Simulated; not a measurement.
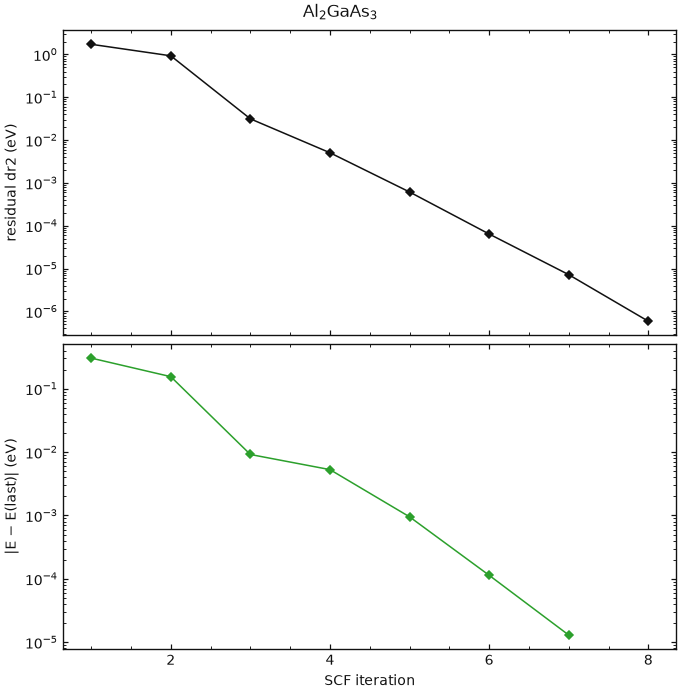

The plot shows the SCF iterations of a calculation: density residual dr2, distance of the Harris–Foulkes energy from its last value.

Al₂GaAs₃ (6 atoms in the cell), run with an electronic-structure code.

```
crystal:
  lattice:
    - [4.0539520109, 0.0, 0.0]
    - [-2.0269760054, 3.5108254272, 0.0]
    - [0.0, 0.0, 9.9348296243]
  atoms:
    - { symbol: Al, position: [0.0, 0.0, 0.0003613532] }
    - { symbol: Al, position: [0.6666666667, 0.3333333333, 0.3333873449] }
    - { symbol: Ga, position: [0.3333333333, 0.6666666667, 0.6662487055] }
    - { symbol: As, position: [0.0, 0.0, 0.750820484] }
    - { symbol: As, position: [0.3333333333, 0.6666666667, 0.4158235285] }
    - { symbol: As, position: [0.6666666667, 0.3333333333, 0.0833585839] }
basis:
  ecutwfc: 420
kpoints:
  mp_grid: { grid: [12, 12, 4] }
hamiltonian:
  xc: pbe
  pseudopotentials: { kind: paw_fr }
scf:
  occupations: { method: gaussian, width: 0.02 }
output:
  forces: true
  eigenvalues: true
  stress: true
magnetization:
  noncollinear: true
  spin_orbit: true
```

Command:
```bash
dft run input.yaml --threads 1 --pin off --max-ram 2560MiB --backend cpu --events-out ev --progress --plain --runs-dir out
```

### Did the calculation converge?

It was still iterating, at step 8, when the time limit ended it. The residual is still falling at the last step (down to 6 × 10⁻⁷).

### What is the residual at the start and at the end?

It starts near 2 and ends near 6 × 10⁻⁷ eV.

Time and hardware: the run behind this (6 atoms in its input) was stopped at its time limit after 3.5 min of wall time on one thread of Arm Neoverse V1, with a peak memory of 1.4 GiB. The host was shared, and the program was a development build.
